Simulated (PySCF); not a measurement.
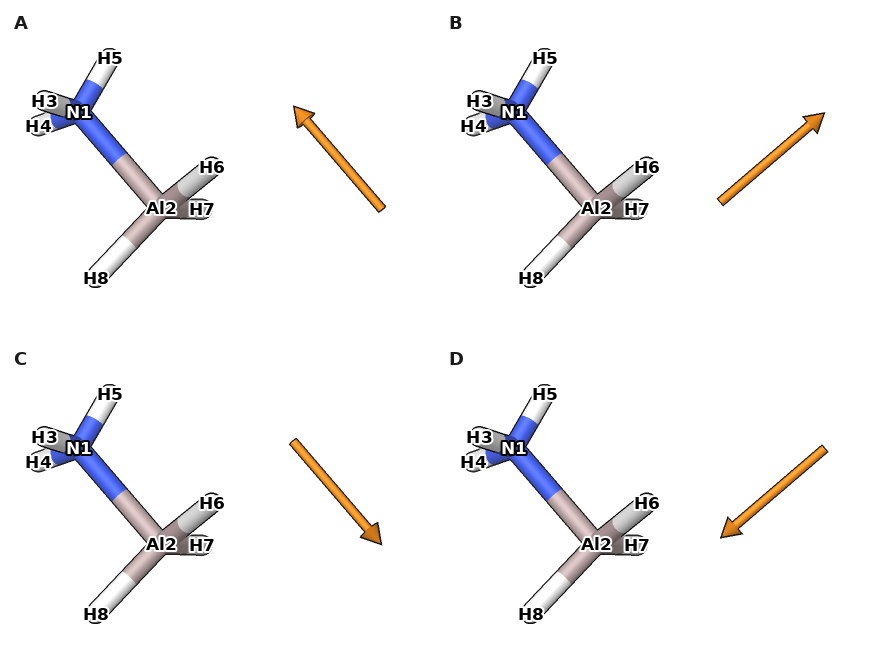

The same molecule four times, each with an arrow. Computed geometry: GFN2-xTB optimisation. No frequency run is at hand to confirm it as a minimum. Properties computed with B3LYP/def2-SVPD, gas phase (PySCF 2.14.0).

Question: Which arrow points along the dipole moment, from the negative to the positive end?

Answer: A. The dipole moment is 5.11 D; it points from the side of H6, H7, H8 to the side of H3, H4, H5 (the outermost atoms at the two ends).

The geometry is semi-empirical. Around Al such bond lengths and angles can be off by a tenth of an ångström or more and by several degrees, and values that hang on the shape move with them.

Run time: the TDDFT B3LYP/def2-SVPD run behind this (8 atoms in its input) took 3.7 s of wall time on one thread (processor not recorded).
